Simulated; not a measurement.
## Electronic structure of CH₅BFNSi (SMILES FCB1N[SiH2]1) in real space

```csv
atom,x (Å),y (Å),z (Å)
F,-1.0320,1.6062,1.5023
C,-0.0093,0.7838,1.5666
B,-0.0081,-0.1315,0.2644
N,-0.5791,-1.2021,-0.5813
Si,0.2210,-0.2398,-1.7277
H,0.9354,1.3865,1.6248
H,-0.0782,0.1540,2.4756
H,-0.0608,-2.0707,-0.4490
H,-0.6978,0.6128,-2.4602
H,1.3918,-0.9503,-2.2124
```

Theory: SCF PBE0, Gaussian basis.

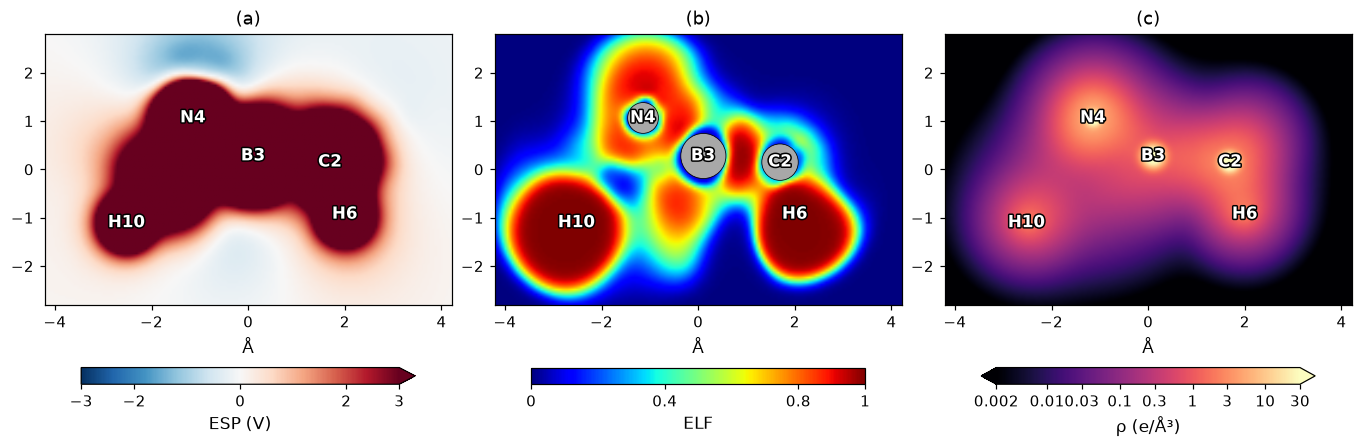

Figure 1. (a) molecular electrostatic potential; (b) electron localisation function; (c) total electron density on the plane of atoms B3, C2 and H6. Grey discs cover the atomic cores in the ELF map.

Q: Interpret the plot.

A: The section cuts through C, B, N and H sites. B–N (1.48 Å): ρ is about 1.7 e/Å³ halfway; the ELF peaks at about 0.90 between the atoms; a shared but strongly polarised pair. C–B (1.59 Å): ρ is about 1.4 e/Å³ halfway; the ELF peaks at about 1 between the atoms; localised, covalent bonding. C–H (1.12 Å): the density is about 1.9 e/Å³ at the midpoint; the ELF climbs to about 1 towards the hydrogen, as it does in any bond to H; a covalent bond by its length. The ELF also peaks beside N4, away from the bonds: lone-pair regions. In this plane, outside the dense part of the molecule, the potential is most negative (−1.5 V) near N4.

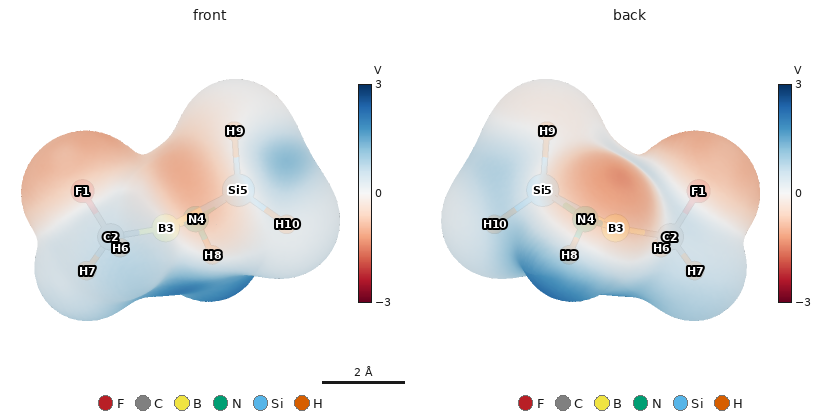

Figure 2. The molecular electrostatic potential painted on the density surface at 0.002 e/bohr³, seen from the front and from behind; the colour scale runs from red (negative) to blue (positive).

Q: Which sites attract a positive test charge, and which a negative one?

A: A positive charge is drawn to the negative regions and a negative charge to the positive ones. The most negative region (about −1.3 V, or −30 kcal/mol for a unit charge) lies over N4, the most positive (about +2.1 V, or +48 kcal/mol for a unit charge) over B3 and H8. N4 is a likely acceptor of a hydrogen bond.

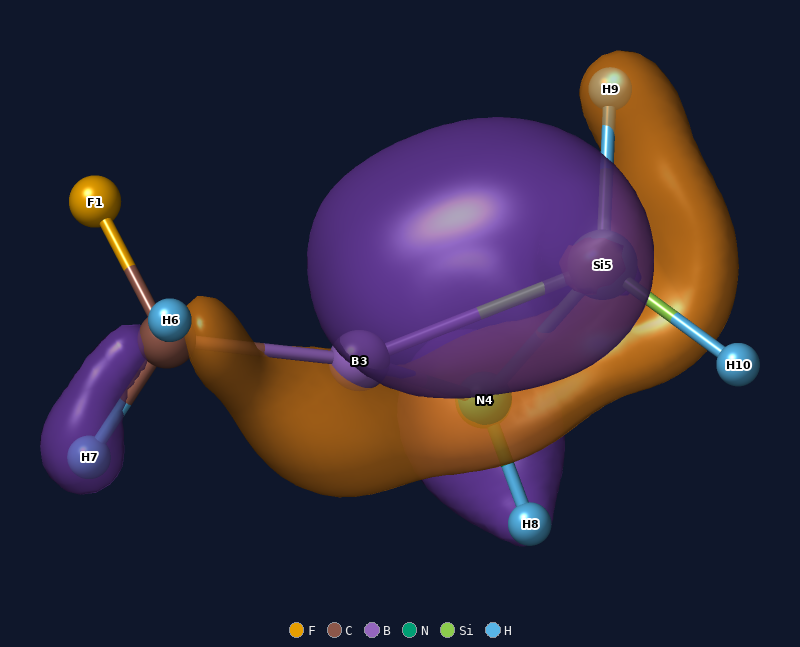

Figure 3. The HOMO at ±0.15 Å⁻³ᐟ² (orange and purple are the two phases), seen at a tilt.

Q: What is the character of this orbital?

A: Its weight (Hirshfeld) is mainly on Si5 (about 40 %), B3 (about 25 %) and N4 (about 20 %). Its energy is −5.55 eV.

Timing: the run behind this (10 atoms in its input) took 2.2 s of wall time on one thread of Arm Neoverse V2. The host was shared, and the program was a development build.
